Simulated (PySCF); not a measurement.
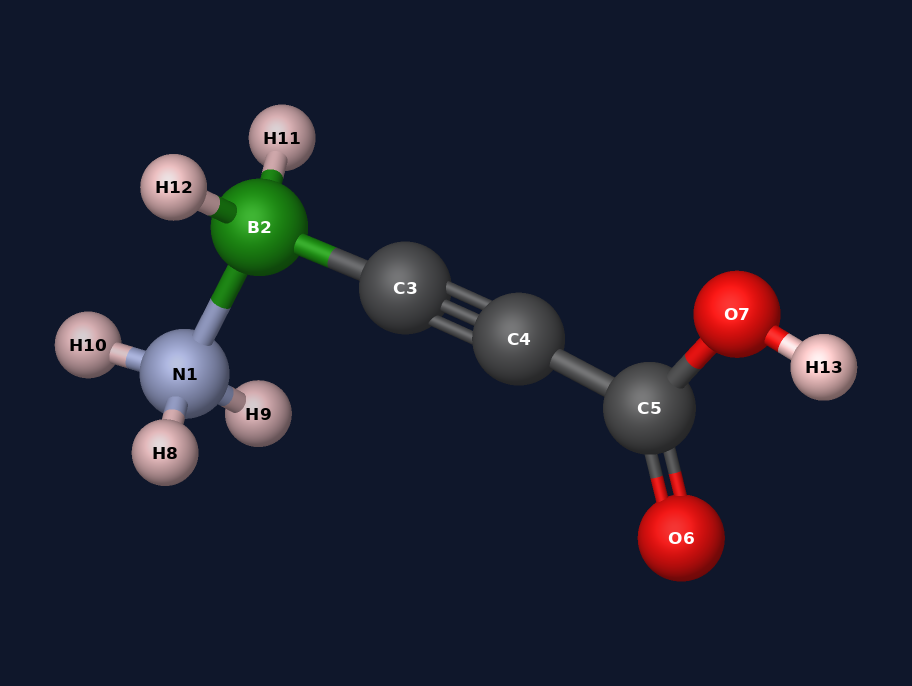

Computed geometry: GFN2-xTB optimisation. No frequency run is at hand to confirm it as a minimum. Level of theory: delta-SCF UKS SCAN, pcX-2 on the ionised atom, pcseg-1 elsewhere, spin-free X2C (PySCF 2.14.0).

Give the core-electron binding energies (to vacuum) of N1 1s, B2 1s, C3 1s, C4 1s, C5 1s, O6 1s, O7 1s.

| atom | level | binding energy (eV) |
| --- | --- | --- |
| N1 | 1s | 408.4 |
| B2 | 1s | 194.8 |
| C3 | 1s | 289.8 |
| C4 | 1s | 289.9 |
| C5 | 1s | 294.6 |
| O6 | 1s | 537.1 |
| O7 | 1s | 539.5 |

The geometry is semi-empirical. Around B such bond lengths and angles can be off by a tenth of an ångström or more and by several degrees, and values that hang on the shape move with them.

The PySCF run behind this (13 atoms in its input) took 2.9 min on one thread of Arm Neoverse N1, with a peak memory of 0.58 GiB. The host was shared with other jobs, which can slow a run.
